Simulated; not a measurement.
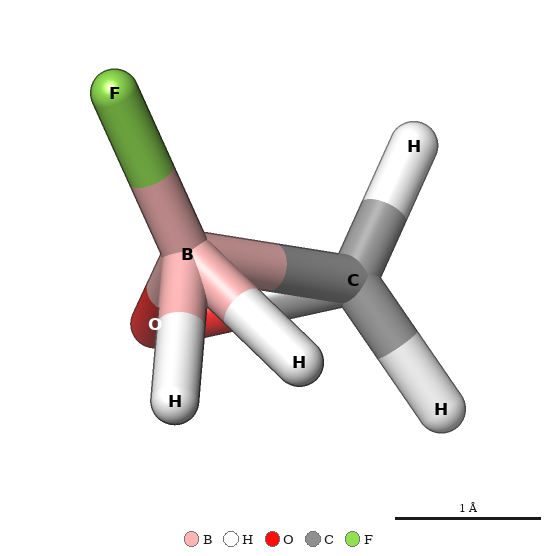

The picture shows the input geometry.

Input file:

```yaml
crystal:
  periodic: [false, false, false]
  atoms:
    - {symbol: B, position_ang: [0.007997, -0.674107, -0.045999]}
    - {symbol: H, position_ang: [0.406240, -0.758854, -1.274800]}
    - {symbol: O, position_ang: [-1.280774, -0.030586, -0.049673]}
    - {symbol: C, position_ang: [-0.203115, 0.805146, 0.390587]}
    - {symbol: H, position_ang: [0.804471, -0.082949, -0.796508]}
    - {symbol: F, position_ang: [0.428599, -1.778722, 0.642910]}
    - {symbol: H, position_ang: [-0.137572, 1.684697, -0.245748]}
    - {symbol: H, position_ang: [-0.169677, 1.030287, 1.494935]}
basis:
  gaussian: {orbitals: def2-mTZVP}
hamiltonian: {xc: {name: BLYP}, dispersion: d4}
saddle:
  f_tol: 0.1
  max_steps: 40
  mode_guess:
    - [0.0045, 0.2710, 0.3481]
    - [0.2427, 0.1269, -0.0508]
    - [-0.1027, -0.0378, -0.0107]
    - [-0.0767, 0.0454, 0.1750]
    - [0.0727, -0.4824, -0.6064]
    - [-0.0106, -0.0407, -0.0689]
    - [0.0235, 0.0009, 0.0603]
    - [-0.1535, 0.1167, 0.1534]
```

It was started with:

```sh
dft run in.yaml --threads 2 --pin off --events-out ev --progress --plain --max-ram 4352MiB
```

Output (its end):

```
mean field -6542.69595774 eV, -240.4396416482 hartree, gradient 2.9e-6 eV, S^2 0.000000; 0 other end points of the search recorded, 0 dependent functions left out
the calculation of the forces begins
reference -6542.69627577 eV, -240.4396533357 hartree; 16, 16 occupied and 77, 77 virtual orbitals, 829 factors
these checks for a lower state are left out or cut short: stability, starts, cluster_reference, orbital_swaps, neighbouring_geometries, increment
829 factors; their error is unknown
mean field -6542.69595403 eV, -240.4396415119 hartree, gradient 2.8e-6 eV, S^2 0.000000; 0 other end points of the search recorded, 0 dependent functions left out
the calculation of the forces begins
reference -6542.69627202 eV, -240.4396531979 hartree; 16, 16 occupied and 77, 77 virtual orbitals, 829 factors
829 factors; their error is unknown
mean field -6542.69597319 eV, -240.4396422163 hartree, gradient 1.7e-5 eV, S^2 0.000000; 1 other end points of the search recorded, 0 dependent functions left out
the calculation of the forces begins
reference -6542.69629121 eV, -240.4396539030 hartree; 16, 16 occupied and 77, 77 virtual orbitals, 829 factors
saddle step   6: F+E_penalty+E_count = -6542.93096554 eV  max|allowed force component| = 3.217e-3 eV/Å  curvature = -7.4237 eV/Å² (error put at 0.0046; -7.4282 at half of saddle.amplitude)  mode residual = 8.44e-1 eV/Å²  Δτ_max = 0.0074 Å  (1 rotations, 39 force calls, 888 SCF iters)  order check (unasked): positive, curvature across the mode = +1.3896 eV/Å²; +1.3322 less its residual, +1.3320 less it at half of saddle.amplitude; error put at 0.0001 (31 force calls)  cluster: 3 rotations left out, max|force component along them| = 3.189e-8 eV/Å
Total energy: -6542.93128355 eV, -240.4482897123 hartree
Atom 0 at    -0.017290    -0.692460    -0.064334 Å, force    -0.000033    -0.003217     0.001516 eV/Å
Atom 1 at     0.413790    -0.818003    -1.319215 Å, force    -0.000205    -0.001882    -0.002626 eV/Å
Atom 2 at    -1.284776    -0.049597    -0.031566 Å, force    -0.000719     0.000333    -0.000768 eV/Å
Atom 3 at    -0.243678     0.849881     0.390375 Å, force     0.000382     0.002356     0.001548 eV/Å
Atom 4 at     0.851144    -0.078864    -0.796170 Å, force     0.000988     0.002228     0.000604 eV/Å
Atom 5 at     0.423261    -1.756835     0.676504 Å, force    -0.000321     0.000691     0.000259 eV/Å
Atom 6 at    -0.141310     1.757136    -0.212103 Å, force    -0.000530     0.000047     0.000054 eV/Å
Atom 7 at    -0.144971     0.983655     1.472213 Å, force     0.000438    -0.000554    -0.000587 eV/Å
Dipole moment:     0.367107     0.383998    -0.260722 e Å
```

The run converged.

Time and hardware: the calculation behind this (8 atoms in its input) took 46 s of wall time on 2 threads of Intel Xeon Platinum 8488C. The host was shared, and the program was a development build.
